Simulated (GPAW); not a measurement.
# Eigenchannels: Ti chain with two Al atoms in line

The transmission of a Ti chain with two Al atoms in line is taken apart here into eigenchannels, independent ways through the junction (PBE in GPAW, DZP basis). They are numbered by size at each energy, so that one number can stand for different waves at different energies. The atoms stand where they were built, without relaxation. Both spins are treated alike.

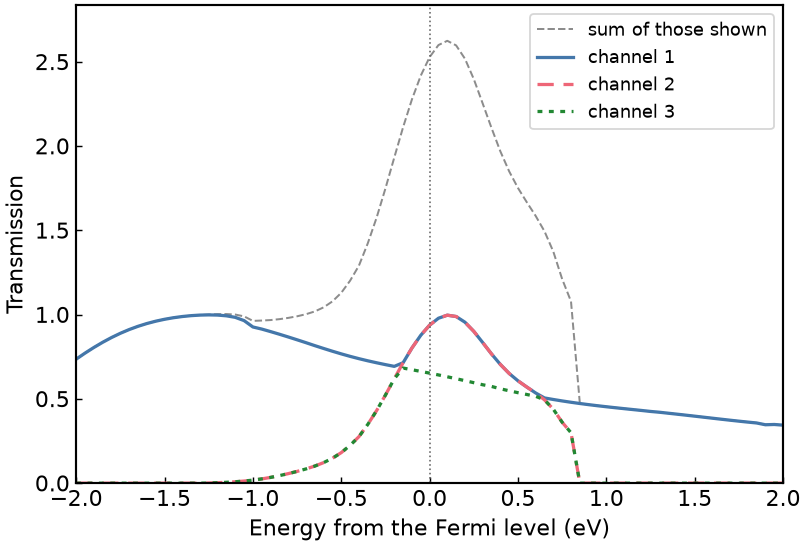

At the Fermi level channel 1, channel 2 and channel 3 pass 0.94, 0.94 and 0.65 of an electron wave for each spin. In this window channel 2 passes more than a tenth only between −0.65 and 0.80 eV. The leads are straight, evenly spaced chains, which a free chain of such atoms needn't be.

Values given without a source come from calculations.

Run time: 3.6 min on 1 thread of Arm Neoverse V1, shared host (GPAW, transmission, PBE, LCAO, Ti7Al, 16 atoms, k-mesh 1×1×2, basis dzp, transverse mesh 1×1).
